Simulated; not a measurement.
# 2H-MoOS bilayer from above and from the side

2H-MoOS bilayer; a = 2.981 Å in the plane. Cell and atoms were relaxed with PBE with D3(BJ) dispersion.

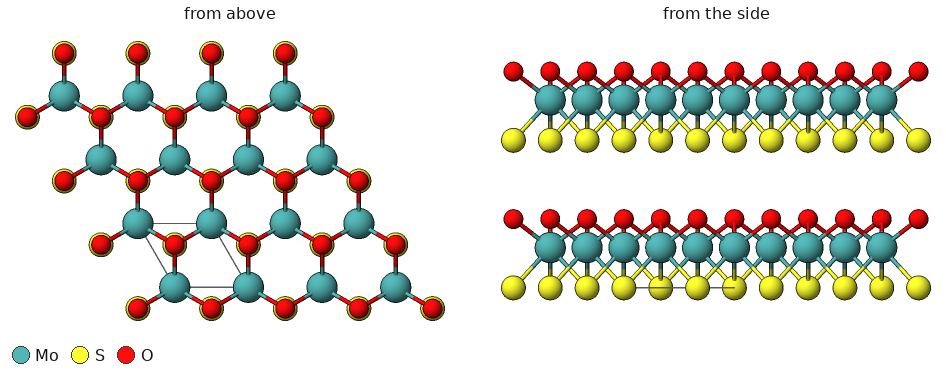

Two layers lie on one another. The gap between them, from the highest nuclei of one to the lowest of the next, measures 3.19 Å, and no bonds cross it. Atoms on its two sides lie straight above one another. Each Mo has three S and three O neighbours, 2.07–2.37 Å away, at the corners of a distorted trigonal prism. Seen from above, the lower neighbours of Mo hide right under the upper ones, as in any trigonal prism that stands upright.

The run (cell relaxation, PBE-D3(BJ), MoSO, 6 atoms, k-mesh 12×12×1, cutoff 420 eV) took 20 s on 4 threads of AMD EPYC 9R45 (Zen 5), shared host.
